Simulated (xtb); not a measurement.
# Run report: SiH₅ (charge −1), geometry relaxation (part 1 of 4)

The run: geometry relaxation of SiH₅, charge −1, multiplicity 3, SMILES [H][Si-]([H])([H])([H])[H]. Method and program: GFN2-xTB, GBSA solvent h2o (xtb 6.7.1).

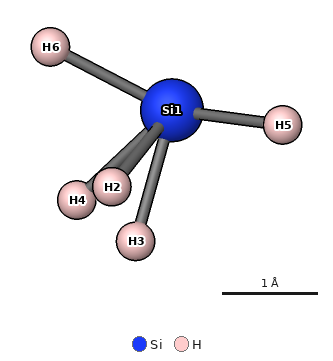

*The structure as given in the input (ball-and-stick view, seen at a tilt; atoms are numbered from 1 in the order of the input).*

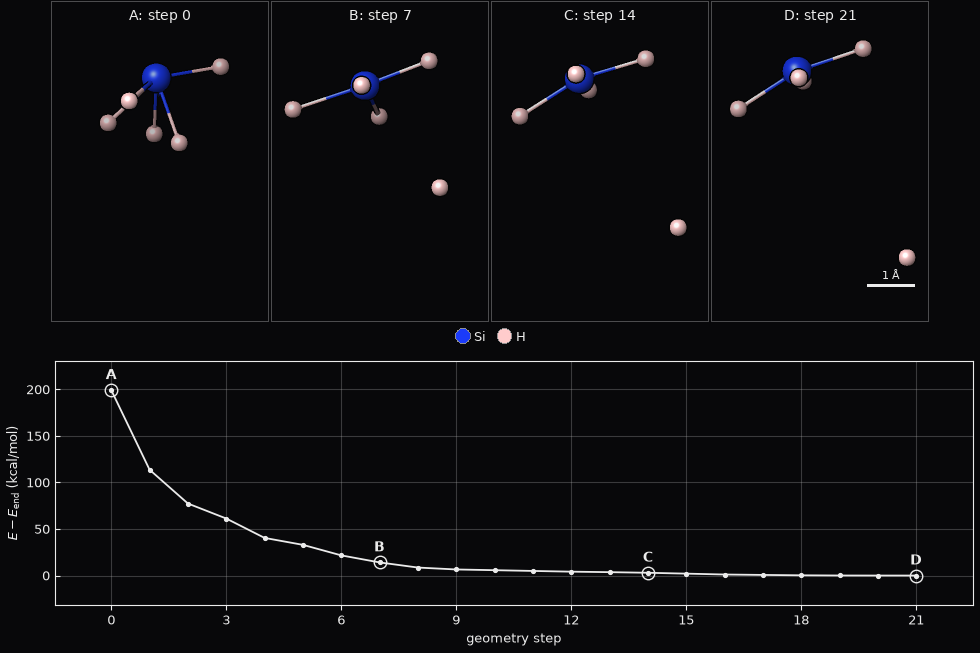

*Frames of the relaxation (ball-and-stick view, seen at a tilt) above the curves, on which the letters mark them (steps are counted from 0).*

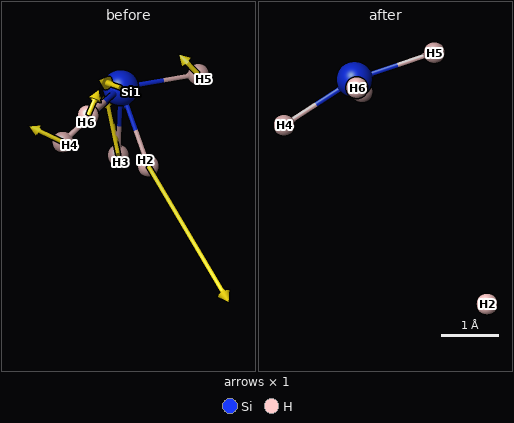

*Before (left) and after (right) the relaxation, at one scale (ball-and-stick view, seen at a tilt). The yellow arrows give the displacements, at true length.*

After 21 geometry steps the energy has fallen by 199.2 kcal/mol. The largest move after the best rigid fit is that of H2, 3.19 Å. By element the largest moves are H 3.19 Å, Si 0.57 Å. Among the contacts that change: Si1–H2 1.484 → 4.992 Å, Si1–H6 1.453 → 1.498 Å, Si1–H3 1.457 → 1.500 Å, Si1–H4 1.474 → 1.499 Å. Bonds break: Si1–H2 (1.48 → 4.99 Å). Among the angles that change: H3–Si1–H6 100.5° → 164.4°, H3–Si1–H4 43.8° → 88.5°, H5–Si1–H6 132.9° → 89.3°. (Atoms are counted from 1 in the order of the input.)

The input that produced these results follows, with the program's output.

### Input file
```python
from pathlib import Path
import subprocess as sp
from rdkit import Chem
from rdkit.Chem import AllChem

smiles = "[H][Si-]([H])([H])([H])[H]"
m = Chem.AddHs(Chem.MolFromSmiles(smiles))
params = AllChem.ETKDGv3()
params.randomSeed = 554
AllChem.EmbedMolecule(m, params)
Path("mol.xyz").write_text(Chem.MolToXYZBlock(m))

cmd = ["xtb", "mol.xyz", "--gbsa", "h2o", "--opt", "loose", "--chrg", "-1", "-u", "2", "-I", "xtb.inp", "--gfn", "2"]
with open("xtb.out", "w") as log:
    sp.run(cmd, stdout=log, stderr=sp.DEVNULL)
print(open("xtb.out").read())
```

### File xtb.inp
```
$opt
   exact rf
$end
```

### File mol.xyz
```
6

Si     0.250065    0.371630   -0.460899
H      0.008329   -0.297910    0.840708
H     -0.145370   -0.932680    0.054477
H     -0.974538   -0.447960   -0.469429
H      1.644067    0.095409   -0.086103
H     -0.782554    1.211512    0.121245
```

Command:
```bash
python job.py
```

### Log
```
* xtb version 6.7.1
   ID    Z sym.   atoms
    1   14 Si     1
    2    1 H      2-6

           -------------------------------------------------
          |                Calculation Setup                |
           -------------------------------------------------

          program call               : xtb mol.xyz --gbsa h2o --opt loose --chrg -1 -u 2 -I xtb.inp --gfn 2
          coordinate file            : mol.xyz
          omp threads                :                     1

           -------------------------------------------------
          |                 G F N 2 - x T B                 |
           -------------------------------------------------

      * Hamiltonian:
        H0-scaling (s, p, d)           1.850000    2.230000    2.230000
        zeta-weighting                 0.500000
      * Dispersion:
        s8                             2.700000
        a1                             0.520000
        a2                             5.000000
        s9                             5.000000
      * Repulsion:
        kExp                           1.500000    1.000000
        rExp                           1.000000
      * Coulomb:
        alpha                          2.000000
        third order                    shell-resolved
        anisotropic                    true
        a3                             3.000000
        a5                             4.000000
        cn-shift                       1.200000
        cn-exp                         4.000000
        max-rad                        5.000000

      * Solvation model:               GBSA
        Solvent                        h2o
        Parameter file                 internal GFN2-xTB/GBSA
        Dielectric constant                8.0200E+01
        Reference state                gsolv [1 M gas/solution]
        Free energy shift                  1.8574E-03 Eh       1.1656E+00 kcal/mol
        Temperature                        2.9815E+02 K
        Density                            1.0000E+00 kg/L
        Solvent mass                       1.8000E+01 g/mol
        Interaction kernel             Still
        Born radius scaling (c1)           1.5524E+00
        Born radii integrator          GBOBC
        Born offset                        2.4628E-02 a0       4.6540E-02 AA
        H-bond correction              true
        Ion screening                  false
        Surface tension                    1.0000E-05 Eh       1.5569E+01 dyn/cm
        Grid points                               230 per atom

          ...................................................
          :                      SETUP                      :
          :.................................................:
          :  # basis functions                  15          :
          :  # atomic orbitals                  14          :
          :  # shells                            8          :
          :  # electrons                        10          :
          :  max. iterations                   250          :
          :  Hamiltonian                  GFN2-xTB          :
          :  restarted?                      false          :
          :  GBSA solvation                   true          :
          :  PC potential                    false          :
          :  electronic temp.          300.0000000     K    :
          :  accuracy                    1.0000000          :
          :  -> integral cutoff          0.2500000E+02      :
          :  -> integral neglect         0.1000000E-07      :
          :  -> SCF convergence          0.1000000E-05 Eh   :
          :  -> wf. convergence          0.1000000E-03 e    :
          :  Broyden damping             0.4000000          :
          :  net charge                         -1          :
          :  unpaired electrons                  2          :
          ...................................................

 iter      E             dE          RMSdq      gap      omega  full diag
   1     -4.1377521 -0.413775E+01  0.770E+00    1.30       0.0  T
   2     -4.1871652 -0.494130E-01  0.440E+00    1.03       1.0  T
   3     -4.1888420 -0.167681E-02  0.191E+00    0.96       1.0  T
   4     -4.1891152 -0.273181E-03  0.617E-01    0.97       1.0  T
   5     -4.1891195 -0.430887E-05  0.112E-01    1.01       1.0  T
   6     -4.1891340 -0.145647E-04  0.672E-02    1.01       1.0  T
   7     -4.1891363 -0.229169E-05  0.332E-02    1.01       1.2  T
   8     -4.1891377 -0.136604E-05  0.143E-02    1.01       2.9  T
   9     -4.1891379 -0.243168E-06  0.419E-03    1.01       9.7  T
  10     -4.1891379 -0.856225E-08  0.237E-03    1.01      17.2  T
  11     -4.1891379 -0.781430E-08  0.747E-04    1.01      54.7  T
  12     -4.1891379 -0.834441E-09  0.712E-05    1.01     573.1  T

   *** convergence criteria satisfied after 12 iterations ***

         #    Occupation            Energy/Eh            Energy/eV
      -------------------------------------------------------------
         1        2.0000           -0.6142059             -16.7134
         2        2.0000           -0.4128310             -11.2337
         3        2.0000           -0.3871758             -10.5356
         4        2.0000           -0.3227721              -8.7831
         5        1.0000           -0.1696213              -4.6156
         6        1.0000           -0.1147624              -3.1228 (HOMO)
         7                         -0.0776619              -2.1133 (LUMO)
         8                         -0.0066707              -0.1815
         9                          0.0256267               0.6973
        10                          0.4394751              11.9587
        11                          0.5379825              14.6392
       ...                                ...                  ...
        14                          0.9258127              25.1926
      -------------------------------------------------------------
                  HL-Gap            0.0371005 Eh            1.0096 eV
             Fermi-level           -0.1712044 Eh           -4.6587 eV

 transition dipole moment (au) for excitation:           5           6
     X       Y       Z
   0.1359   0.5345  -0.1928  total (au/Debye):    0.584   1.485
 dE (eV)             :    1.493
 oscillator strength :  0.17651E-01

 SCC (total)                   0 d,  0 h,  0 min,  0.005 sec
 SCC setup                      ...        0 min,  0.000 sec (  5.035%)
 Dispersion                     ...        0 min,  0.000 sec (  0.738%)
 classical contributions        ...        0 min,  0.000 sec (  0.311%)
 integral evaluation            ...        0 min,  0.000 sec ( 10.088%)
 iterations                     ...        0 min,  0.002 sec ( 50.736%)
 molecular gradient             ...        0 min,  0.001 sec ( 17.966%)
 printout                       ...        0 min,  0.001 sec ( 14.709%)

         :::::::::::::::::::::::::::::::::::::::::::::::::::::
         ::                     SUMMARY                     ::
         :::::::::::::::::::::::::::::::::::::::::::::::::::::
         :: total energy              -4.128380541374 Eh    ::
         :: total w/o Gsasa/hb        -4.124117490561 Eh    ::
         :: gradient norm              0.252486995084 Eh/a0 ::
         :: HOMO-LUMO gap              1.009556315939 eV    ::
         ::.................................................::
         :: SCC energy                -4.189137915848 Eh    ::
         :: -> isotropic ES            0.138851726808 Eh    ::
         :: -> anisotropic ES         -0.012119790922 Eh    ::
         :: -> anisotropic XC          0.004810403697 Eh    ::
         :: -> dispersion             -0.004739562136 Eh    ::
         :: -> Gsolv                  -0.105183747353 Eh    ::
         ::    -> Gelec               -0.100920696539 Eh    ::
         ::    -> Gsasa                0.001713882568 Eh    ::
         ::    -> Ghb                 -0.007834376509 Eh    ::
         ::    -> Gshift               0.001857443127 Eh    ::
         :: repulsion energy           0.060757374474 Eh    ::
         :: add. restraining           0.000000000000 Eh    ::
         :: total charge              -1.000000000000 e     ::
         :::::::::::::::::::::::::::::::::::::::::::::::::::::

      -----------------------------------------------------------
     |                   =====================                   |
     |                        A N C O P T                        |
     |                   =====================                   |
     |               Approximate Normal Coordinate               |
     |                Rational Function Optimizer                |
      -----------------------------------------------------------
      -----------------------------------------------------------
     |                   =====================                   |
     |                        A N C O P T                        |
     |                   =====================                   |
     |               Approximate Normal Coordinate               |
     |                Rational Function Optimizer                |
      -----------------------------------------------------------

          ...................................................
          :                      SETUP                      :
          :.................................................:
          :   optimization level             loose          :
          :   max. optcycles                   200          :
          :   ANC micro-cycles                  20          :
          :   degrees of freedom                12          :
          :.................................................:
          :   RF solver                   davidson          :
          :   write xtbopt.log                true          :
          :   linear?                        false          :
          :   energy convergence         0.5000000E-04 Eh   :
          :   grad. convergence          0.4000000E-02 Eh/α :
          :   maxmium RF displ.          1.0000000          :
          :   Hlow (freq-cutoff)         0.1000000E-01      :
          :   Hmax (freq-cutoff)         5.0000000          :
          :   S6 in model hess.         20.0000000          :
          ...................................................

generating ANC from exact Hessian ...
Using Lindh-Hessian (1995)
 Shifting diagonal of input Hessian by    3.3411677419927293E-003
 Lowest  eigenvalues of input Hessian
    0.000000    0.000000    0.000000    0.000000    0.000000    0.000000
    0.010000    0.019338    0.022691    0.030067    0.035905    0.096270
    0.136999    0.246902    0.258823    0.452667    0.713767    0.857058
 Highest eigenvalues
    0.136999    0.246902    0.258823    0.452667    0.713767    0.857058

........................................................................
.............................. CYCLE    1 ..............................
........................................................................

 iter      E             dE          RMSdq      gap      omega  full diag
   1     -4.1891379 -0.418914E+01  0.311E-05    1.01       0.0  T
   2     -4.1891379 -0.124079E-11  0.826E-06    1.01    4945.4  T
   3     -4.1891379 -0.319744E-13  0.635E-06    1.01    6430.7  T
     SCC iter.                  ...        0 min,  0.001 sec
     gradient                   ...        0 min,  0.001 sec
 * total energy  :    -4.1283805 Eh     change       -0.6180834E-11 Eh
   gradient norm :     0.2524833 Eh/α   predicted     0.0000000E+00 (-100.00%)
   displ. norm   :     0.7724573 α      lambda       -0.1784442E+00
   maximum displ.:     0.5769035 α      in ANC's #6, #7, #3, ...

........................................................................
.............................. CYCLE    2 ..............................
........................................................................

 iter      E             dE          RMSdq      gap      omega  full diag
   1     -4.2842609 -0.428426E+01  0.371E+00    2.33       0.0  T
   2     -4.2919160 -0.765508E-02  0.225E+00    2.32       1.0  T
   3     -4.2922127 -0.296672E-03  0.984E-01    2.37       1.0  T
   4     -4.2924006 -0.187860E-03  0.294E-01    2.38       1.0  T
   5     -4.2924101 -0.949415E-05  0.617E-02    2.38       1.0  T
   6     -4.2924117 -0.162247E-05  0.296E-02    2.38       1.4  T
   7     -4.2924123 -0.595470E-06  0.125E-02    2.39       3.3  T
   8     -4.2924123 -0.470218E-07  0.273E-03    2.39      15.0  T
   9     -4.2924123 -0.135477E-08  0.122E-03    2.39      33.5  T
  10     -4.2924123 -0.342321E-09  0.601E-04    2.39      67.9  T
  11     -4.2924123 -0.122792E-09  0.111E-04    2.39     368.3  T
     SCC iter.                  ...        0 min,  0.001 sec
     gradient                   ...        0 min,  0.001 sec
 * total energy  :    -4.2646494 Eh     change       -0.1362689E+00 Eh
   gradient norm :     0.1254525 Eh/α   predicted    -0.1424600E+00 (   4.54%)
   displ. norm   :     0.6984548 α      lambda       -0.8212484E-01
   maximum displ.:     0.4359003 α      in ANC's #7, #6, #3, ...

........................................................................
.............................. CYCLE    3 ..............................
........................................................................

 iter      E             dE          RMSdq      gap      omega  full diag
   1     -4.3376890 -0.433769E+01  0.163E+00    2.63       0.0  T
   2     -4.3385409 -0.851890E-03  0.960E-01    2.61       1.0  T
   3     -4.3387072 -0.166267E-03  0.382E-01    2.61       1.0  T
   4     -4.3387705 -0.633733E-04  0.265E-01    2.60       1.0  T
   5     -4.3388004 -0.298644E-04  0.148E-01    2.59       1.0  T
   6     -4.3388121 -0.117214E-04  0.449E-02    2.58       1.0  T
   7     -4.3388124 -0.240521E-06  0.184E-02    2.57       2.2  T
   8     -4.3388125 -0.925741E-07  0.542E-03    2.57       7.5  T
   9     -4.3388125 -0.510019E-08  0.171E-03    2.57      23.8  T
  10     -4.3388125 -0.183965E-08  0.830E-04    2.57      49.2  T
  11     -4.3388125 -0.573896E-09  0.140E-04    2.57     291.1  T
     SCC iter.                  ...        0 min,  0.001 sec
     gradient                   ...        0 min,  0.001 sec
 * total energy  :    -4.3224980 Eh     change       -0.5784857E-01 Eh
   gradient norm :     0.0597555 Eh/α   predicted    -0.6109428E-01 (   5.61%)
   displ. norm   :     0.5315671 α      lambda       -0.2900479E-01
   maximum displ.:     0.3044849 α      in ANC's #6, #7, #3, ...

........................................................................
.............................. CYCLE    4 ..............................
........................................................................
```

The xtb run behind this (6 atoms in its input) took 0.36 s on one thread of Intel Xeon Platinum 8259CL (Skylake/Cascade Lake). The host was shared with other jobs, which can slow a run.
